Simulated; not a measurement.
Run report: Ir$_{2}$Ru, single-point calculation

System: Ir$_{2}$Ru (3 atoms in the cell).
Method: DFT PBE, scalar-relativistic, plane waves, PAW, no spin polarisation.

The structure was made by a generator, so it may or may not be a known phase. Figures and captions count atoms from 1; the log counts them from 0 in places.

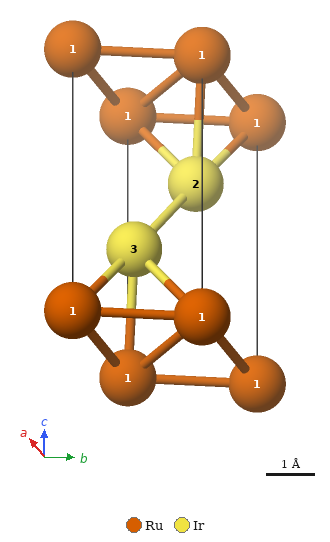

Figure 1. The input geometry (ball-and-stick view of the cell of the calculation, seen at an oblique angle; atoms are numbered from 1 in the order of the input). Near neighbours in the crystal (not all of them lie inside the picture): Ru has 6 Ir at 2.69 Å and 6 Ru at 2.72 Å; Ir has 9 Ir at 2.72 to 2.78 Å and 3 Ru at 2.69 Å.

The input:
```yaml
crystal:
  lattice:
    - [2.7205209722, 0.0, 0.0]
    - [-1.3602604861, 2.3560402735, 0.0]
    - [0.0, 0.0, 6.6743596711]
  atoms:
    - { symbol: Ru, position: [0.0, 0.0, 0.0] }
    - { symbol: Ir, position: [0.3333333333, 0.6666666667, 0.6719842181] }
    - { symbol: Ir, position: [0.6666666667, 0.3333333333, 0.3280157819] }
basis:
  ecutwfc: 420
kpoints:
  mp_grid: { grid: [18, 18, 8] }
  band_path:
    path:
      - [[0.0, 0.0, 0.0], [0.5, 0.0, 0.0], [0.33333333, 0.33333333, 0.0], [0.0, 0.0, 0.0], [0.0, 0.0, 0.5], [0.5, 0.0, 0.5], [0.33333333, 0.33333333, 0.5], [0.0, 0.0, 0.5]]
      - [[0.5, 0.0, 0.5], [0.5, 0.0, 0.0]]
      - [[0.33333333, 0.33333333, 0.5], [0.33333333, 0.33333333, 0.0]]
    npoints: 14
hamiltonian:
  xc: pbe
scf:
  occupations: { method: gaussian, width: 0.1 }
  n_extra_bands: 7
output:
  forces: true
  stress: true
  eigenvalues: true
  populations: true
  dos: { projected: true, de: 0.02, nscf_kmesh: { grid: [22, 22, 10] } }
  bader: true
  write_density: true
  write_potential: true
  elf: true
  volumetric_format: npy
```

Launch command:
```bash
dft run input.yaml --threads 1 --pin off --max-ram 2560MiB --backend cpu --events-out ev --progress --plain --runs-dir out
```

Output:
```
scf.n_extra_bands = 7 over 25 filled bands (N_el = 50.0): the run solves 32 bands
Engine: dft, x86_64-unknown-linux-gnu
Pseudopotentials: kind: paw
Pseudopotential: Ru, paw, valence charge 16, recommended cutoff 420 eV (normal), Ru.paw
Pseudopotential: Ir, paw, valence charge 17, recommended cutoff 420 eV (normal), Ir.paw
Functional definition: PBE
  parameter kappa = 0.804
  parameter beta = 0.06672455060314922
  exchange = pbe_x(kappa = kappa, mu = beta*pi^2/3)
  correlation = pbe_c(beta = beta)
Crystal: 3 atoms, lattice volume = 42.780 Å³
Basis set: ecut = 420 eV, 857 PW (Γ), exchange–correlation on 40×40×90 points (8 copies of the dense FFT grid, shifted against one another)
Bands: 32, of which v1, the nominal top of the filled ones, is band 25 counted from 1 (24 counted from 0)
Symmetry: 12 space group operations
Space group: P-3m1 (ITA 164), of the structure as read, at distance tolerance 3.5e-5 Å
k-points: 266 of 2592
Non-local potential: Ru, projectors of the file, l = 0: 3, l = 1: 2, l = 2: 2, l = 3: 1
Non-local potential: Ir, projectors of the file, l = 0: 3, l = 1: 2, l = 2: 2, l = 3: 1
PAW form: soft (Blöchl's): semilocal exchange-correlation on the pseudo side does not see the compensation charge
PAW one-centre angular grid: Ru, 590 points (default); XC on 64 Gauss nodes
PAW one-centre angular grid: Ir, 590 points (default); XC on 64 Gauss nodes
Initial density: superposition of atomic densities (neutral atoms: chi_scale 0, normalization atom), corrected by the library's trained network
Initial wavefunctions: pseudopotential atomic-orbital guess
Functional: x = pbe(κ = 0.804, μ = 0.2195149727645171), c = pbe(β = 0.06672455060314922)
SCF iter   1: F=—  HF=-29749.370119 eV  |F-HF|=—  |Δ(HF+E_count)|=         —  Δρ=4.67e-3  dr2=6.74e-3  ethr=1.77e-3  ⟨swp⟩=5.2  Hψ=29391  notcnv=0  defer=21
preconditioner: auto → Kerker (q_TF=auto, 2.800 Å⁻¹)  [metal: Δε(μ)=0.004 eV  Ē_g=8.227 eV  σ=0.100 eV  W_gap=0.02  n_scr=10 (ndim 8)  ℏωp=28.9 eV  f_vac=0.000  D(μ)=3.19/eV (n_scr^D=36)]
SCF iter   2: F=—  HF=-29749.373487 eV  |F-HF|=—  |Δ(HF+E_count)|=   3.37e-3  Δρ=2.57e-3  dr2=1.98e-3  ethr=1.35e-5  ⟨swp⟩=2.0  Hψ=16424  notcnv=0  defer=32
SCF iter   3: F=—  HF=-29749.374315 eV  |F-HF|=—  |Δ(HF+E_count)|=   8.28e-4  Δρ=2.31e-4  dr2=3.76e-5  ethr=3.97e-6  ⟨swp⟩=1.0  Hψ=8120  notcnv=0  defer=32
SCF iter   4: F=—  HF=-29749.374304 eV  |F-HF|=—  |Δ(HF+E_count)|=   1.09e-5  Δρ=6.02e-5  dr2=4.94e-6  ethr=7.51e-8  ⟨swp⟩=2.0  Hψ=13785  notcnv=0  defer=32
SCF iter   5: F=—  HF=-29749.374304 eV  |F-HF|=—  |Δ(HF+E_count)|=   2.00e-7  Δρ=1.75e-5  dr2=3.15e-7  ethr=9.88e-9  ⟨swp⟩=1.0  Hψ=8098  notcnv=0  defer=32
SCF iter   6: F=-29749.374304 eV  HF=-29749.374304 eV  |F-HF|=1.08e-8  |Δ(HF+E_count)|=   1.74e-8  Δρ=3.66e-6  dr2=1.37e-8  ethr=2.00e-10  ⟨swp⟩=10.0  Hψ=51130  notcnv=0
SCF 1 converged in 6 iterations: F = -29749.374304 eV  dr2 = 1.37e-8
  greatest PAW one-centre occupation: 1.000 electrons in one spin orbital (limit 2), on the Ir atom at site 2 (counted from 0), in its partial waves of l = 0
```

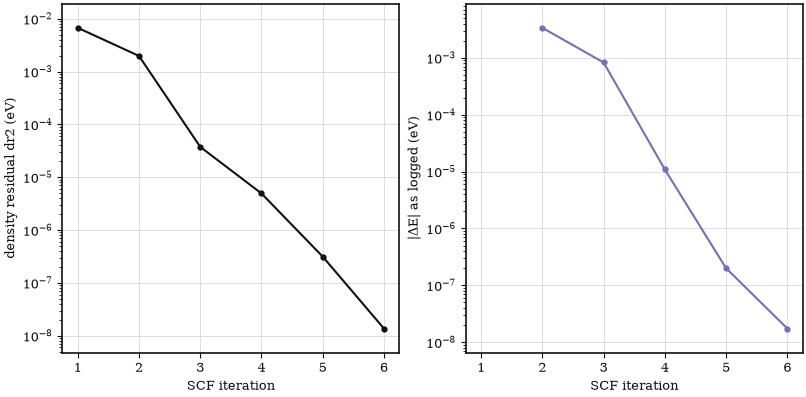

Figure 2. Convergence of the self-consistent field: density residual dr2 and size of the energy change against the SCF iteration. The residual falls at every step.

```
NSCF: frozen V_eff on 129 k-points
NSCF: frozen V_eff on 472 k-points
SCF converged after 6 iterations
Free energy (F): -29749.374304 eV
Harris-Foulkes:  -29749.374304 eV  (|F-HF|=1.08e-8)
Internal energy: -29749.358149 eV  (E = F + TS)
E sigma→0 (E₀):  -29749.366226 eV
Entropy (-TS):   -0.016156 eV (-5.385 meV/atom)
Fermi energy:    24.337714 eV
--- Per-component energies (eV) ---
  E_band       = -247.782764
  E_kinetic    = 1757.992440
  E_local      = -3458.512070  (includes V_loc(G=0)·N_el)
  E_nonlocal   = 488.235211
  E_hartree    = 1244.222223
  E_xc         = -726.086622
  E_vxc        = -838.901081  (∫ρ·V_xc dr)
  E_paw        = -21907.298428  (= ΣΔE_a)
  E_vpaw       = -685.042308  (= ΣTr[D̂ρ^β])
  E_aug_tail   = -0.000067  (compensation charges beyond the density's cutoff)
  E_ewald      = -7147.910836
  E_smearing   = -0.016156  (= −TS)
  E_closure    = -0.000000  (closes the sum)
  Σ components = -29749.374304   (vs F -29749.374304, Δ=0.00e0)
--- Forces (eV/Å), atoms counted from 1 ---
  atom   1  Ru     0.00000000    -0.00000000     0.00000000
  atom   2  Ir     0.00000000     0.00000000     0.00014191
  atom   3  Ir     0.00000000    -0.00000000    -0.00014191
  max |Σ_I F_I| component: 2.63e-31 eV/Å
--- Stress (GPa, compression-positive) ---
        0.021117      -0.000000      -0.000000
       -0.000000       0.021117      -0.000000
       -0.000000       0.000000      -0.000439
  P = ⅓ Tr σ = 0.0139 GPa (0.139 kbar)
--- Band table (eV; the first three rows and the last of 266) ---
  k-point 0: bands = ["-68.3170", "-68.2936", "-48.7618", "-25.3398", "-25.0399", "-24.9035", "-24.9035", "-24.8634", "-24.8634", "-18.7974", "-18.3341", "-18.3341", "14.2074", "16.4504", "17.9338", "20.8618", "20.8618", "20.8800", "20.9626", "20.9626", "21.6020", "21.6148", "21.6148", "21.7322", "23.6019", "23.6019", "24.2434", "24.2434", "24.7226", "24.7226", "35.5223", "36.4600"]
  k-point 1: bands = ["-68.3170", "-68.2936", "-48.7618", "-25.3417", "-25.0378", "-24.9035", "-24.9035", "-24.8634", "-24.8634", "-18.7976", "-18.3341", "-18.3341", "14.2690", "16.3868", "17.8943", "20.6524", "20.8527", "20.8527", "20.9766", "20.9766", "21.2851", "21.6441", "21.6441", "22.4229", "23.5711", "23.5711", "24.0315", "24.0315", "24.9418", "24.9418", "34.6826", "37.2318"]
  k-point 2: bands = ["-68.3170", "-68.2936", "-48.7617", "-25.3462", "-25.0329", "-24.9035", "-24.9035", "-24.8633", "-24.8633", "-18.7982", "-18.3341", "-18.3341", "14.4413", "16.2020", "17.7938", "20.3342", "20.8204", "20.8204", "21.0310", "21.0310", "21.1466", "21.7077", "21.7077", "23.2684", "23.4697", "23.4697", "23.7670", "23.7670", "25.2476", "25.2476", "33.5581", "38.2078"]
  k-point 265: bands = ["-68.2574", "-68.2574", "-48.6505", "-25.3421", "-25.3279", "-25.3279", "-25.2527", "-25.0637", "-25.0637", "-18.8205", "-18.8205", "-18.6948", "19.0279", "19.1246", "19.1246", "19.2952", "19.3098", "19.3098", "20.4247", "20.7861", "20.7861", "22.5591", "23.1553", "23.1553", "25.2354", "25.2354", "25.4400", "31.0174", "31.0174", "31.5020", "31.5020", "31.5713"]
--- Löwdin populations: 3 sites ---
  site symbol       q [e]
     0     Ru     15.9810
     1     Ir     16.7656
     2     Ir     16.7656
  spilling = 0.009754 (of n_electrons = 50.000000)
--- Bader charges: 3 sites ---
  site symbol  charge [e]  shift [e]
     0     Ru      0.2200     0.0003
     1     Ir     -0.1100     0.0002
     2     Ir     -0.1100     0.0002
  estimated error of the sums over rays = 1.6e-4 e
```

File bader_charges.tsv:
```
# site	symbol	x_ang	y_ang	z_ang	partial_charge_e	electrons	volume_ang3	relative_density_drop	shared_charge_e	partial_wave_shift_e
# quadrature_error_electrons = 1.6e-4
0	Ru	0.0000	0.0000	0.0000	0.22003	43.77997	13.16	-	0.22003	0.00032
1	Ir	0.0000	1.5707	4.4851	-0.11002	77.11002	14.81	-	-0.11002	0.00016
2	Ir	1.3603	0.7853	2.1893	-0.11001	77.11001	14.81	-	-0.11001	0.00016
```

File populations.tsv:
```
# site	symbol	l	j	q
# orbitals = lowdin
# n_electrons = 50.000000
# spilling = 0.009754
0	Ru	0_4S	-	1.965854
0	Ru	0_5S	-	0.837618
0	Ru	1_4P	-	5.995604
0	Ru	2_4D	-	7.181971
1	Ir	0_5S	-	1.987369
1	Ir	0_6S	-	0.956980
1	Ir	1_5P	-	5.996271
1	Ir	2_5D	-	7.825018
2	Ir	0_5S	-	1.987369
2	Ir	0_6S	-	0.956980
2	Ir	1_5P	-	5.996271
2	Ir	2_5D	-	7.825018
```

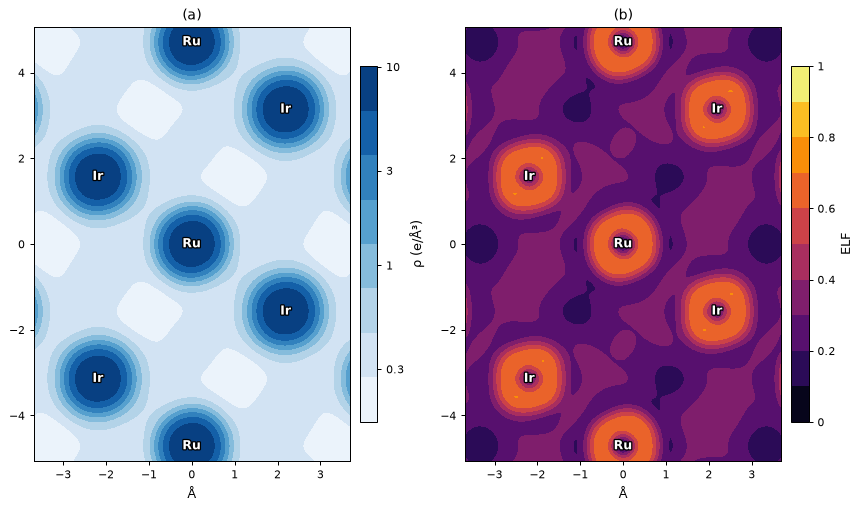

Figure 3. (a) valence pseudo-density; (b) electron localisation function on the (110) plane of the conventional cell. Atoms in the plane: Ru and Ir. Ir–Ru (2.69 Å): ρ is about 0.43 e/Å³ halfway; the ELF is about 0.35 at the midpoint, as expected for metallic bonding. Away from the nuclei the density in this plane falls to 0.16 e/Å³ at its lowest. The strong features right at Ru and Ir lie inside the PAW spheres (semicore, d or f shells) and say nothing about bonding. The fields are those of the smooth PAW valence density.

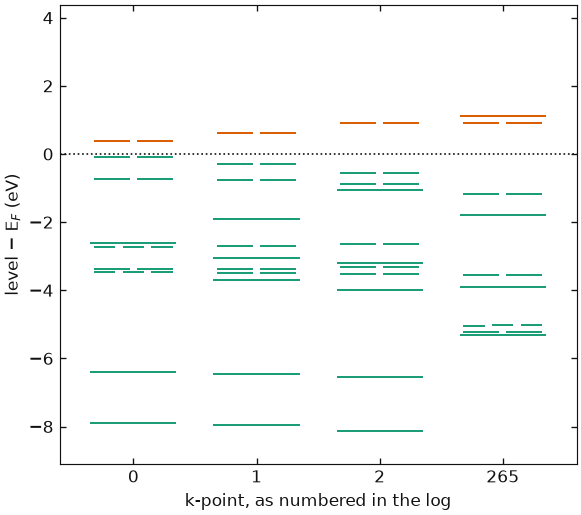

Figure 4. Kohn–Sham levels near the Fermi level (dotted) at the few k-points that the log prints; levels within 0.02 eV of each other stand side by side. The system is metallic on the full mesh.

Key numbers:

```tsv
quantity	value
outcome	converged
space group (tolerance 0.01 Å)	P-3m1 (164)
electrons treated	50
free energy	−29749.3743 eV
Fermi energy	24.338 eV
gap on the k-point mesh	none (metallic)
pressure	0.01 GPa
largest force (length of the vector)	under 0.001 eV/Å
hardware	1 thread of Intel Xeon (Granite Rapids), 128 GiB of memory available, shared host
wall time	32 s
peak memory	0.68 GiB
```

Remarks:

Spin–orbit coupling is left out, which matters for Ir.
